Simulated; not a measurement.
# States layer by layer in two layers of 1T-SiTe₂

The density of states of two layers of 1T-SiTe₂, projected onto the atoms of each layer (PBE-D4, 24 × 24 k-points in the plane). Symbols along the top name the layers, the dashed line is the Fermi level. The brightest or darkest 1 % of values share one colour.

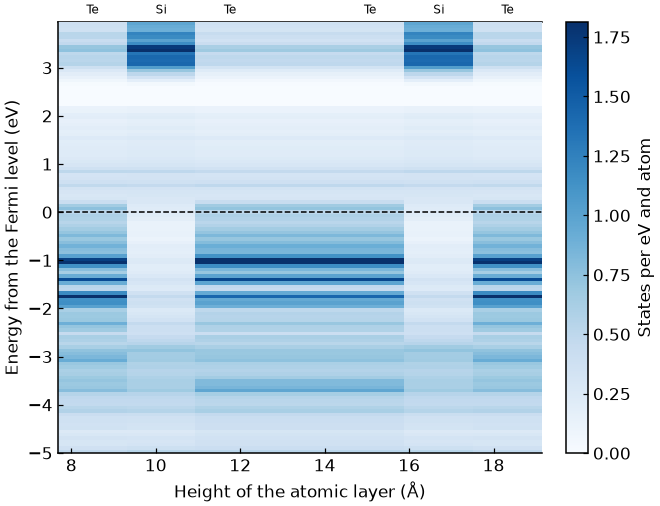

Within 1 eV of the Fermi level the Te layers at 8.5, 11.8, 15.1 and 18.3 Å have the most states, 0.62 per eV and atom, and the Si layers at 10.1 and 16.7 Å the fewest, 0.25. Spin–orbit coupling is left out. The sheet is a model: the run doesn't tell whether it can be made.

Values given without a source come from calculations.

The run (SCF and DOS, PBE-D4, SiTe2, 6 atoms, k-mesh 24×24×1, cutoff 420 eV) took 2.6 min on 2 threads of Arm Neoverse N1, shared host.
